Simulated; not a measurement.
```xyz
6
charge 0, multiplicity 1
F    -1.0598   -0.1210    0.7720
C    -0.1795    0.0116   -0.2351
Si    1.2624    0.9974   -0.4184
H     0.9728    1.2484    1.4902
H    -0.4658   -0.6398   -1.0679
H     0.5382    1.8277    1.1864
```

Work out the structure from the coordinates.

The species is CH3FSi. Judged by distances it falls into 2 fragments: CHFSi, H2. This geometry has Cs symmetry. Coordination: 1 C trigonal planar.

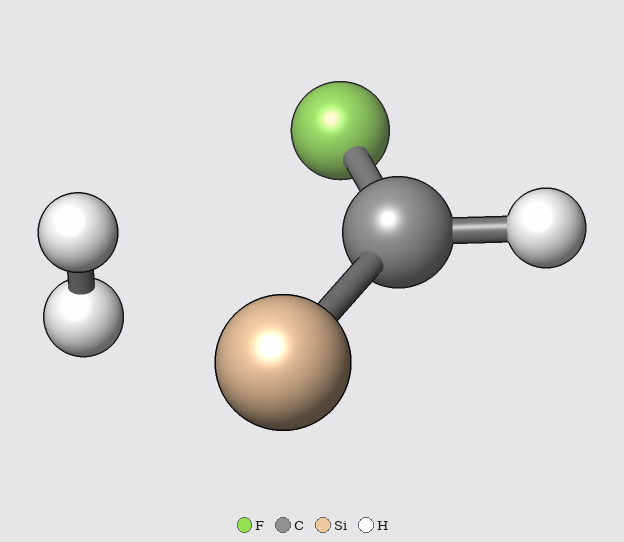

(Drawn from a calculation with the program.)

The r2SCAN-D4/def2-TZVPP run behind this (6 atoms in its input) took 2.2 s (wall time) on 2 threads of Arm Neoverse V2. The host was shared, so the time is rough. The program was a development build.
